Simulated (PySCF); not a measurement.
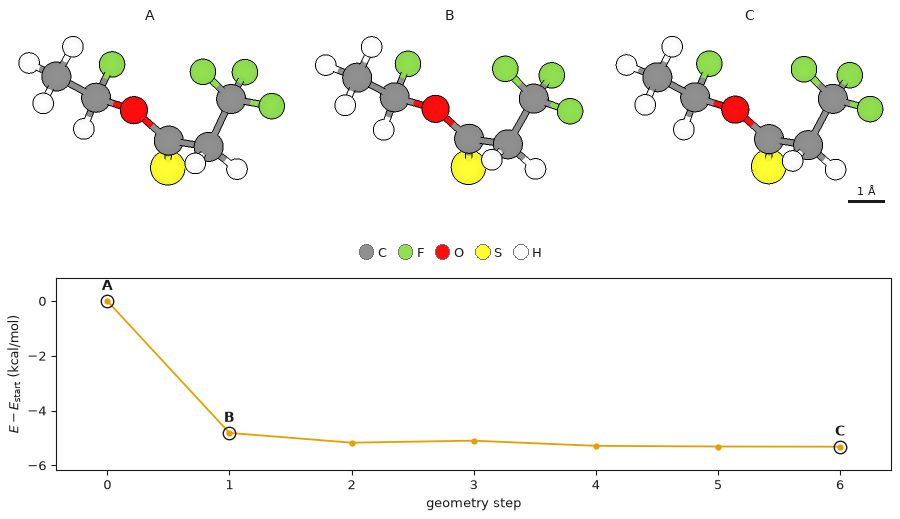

Frames of a relaxation of C5H6F4OS, marked on the history of the run. Style: ball-and-stick. Shown from a free direction.

The start comes from GFN2-xTB. Its atoms were then displaced at random by about 0.01 Å.

Method: PBE0-D3(BJ)/def2-SVP geometry optimisation, gas phase in PySCF 2.14.0, density-fitted response routines. 

What happens along the run?

After 6 geometry steps the energy has fallen by 5.32 kcal/mol. The atom that moves furthest after the best rigid fit is an F atom (0.16 Å). By element the largest moves are F 0.16 Å, H 0.10 Å, S 0.07 Å, O 0.06 Å, C 0.05 Å. Near-neighbour distances that change, for instance: C–H 1.028 → 1.098 Å, C–O 1.373 → 1.413 Å, C–O 1.370 → 1.333 Å, C–F 1.360 → 1.333 Å. Bond angles that change, for instance: F–C–F 105.1° → 107.8°, C–C–H 107.0° → 109.6°, O–C–H 111.0° → 108.4°. Cost: 77 s on 2 threads of Intel(R) Xeon(R) Platinum 8488C, on a shared host. From step 0 to 1: an F atom moves most (0.21 Å), energy −4.81 kcal/mol. From step 1 to 6: an F atom moves most (0.06 Å), energy −0.50 kcal/mol.
